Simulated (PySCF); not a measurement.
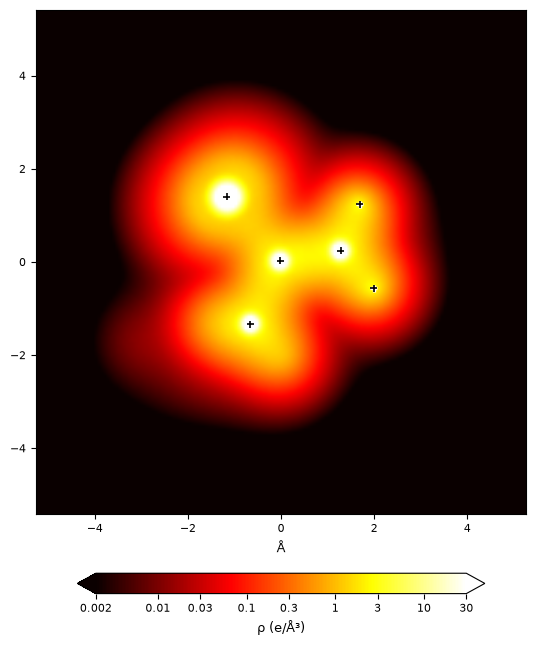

The total electron density on a plane through atoms (crosses mark nuclei in the plane).

Computed with PySCF, wB97X-D/def2-SVPD, SCF density, gas phase.

Candidates:
A. C5H10SSi (SMILES C=CCC(=C)S[SiH3])
B. C5H8F2Ge (SMILES [CH3][GeH2][C]#CCC(F)F)

### Which candidate gave the map?

Candidate A: C5H10SSi on the plane of atoms C4, C5 and H13, which holds C, S and H. C–C (1.32 Å): ρ at the midpoint is about 2.4 e/Å³. C–S (1.79 Å): the density is about 1.3 e/Å³ at the midpoint.

Run times: of two timed runs behind this (TDDFT wB97X-D/def2-SVPD), the shorter took 73 s of wall time and the longer 2.2 min, on one thread of Arm Neoverse N1 or Arm Neoverse V1. Shared hosts.
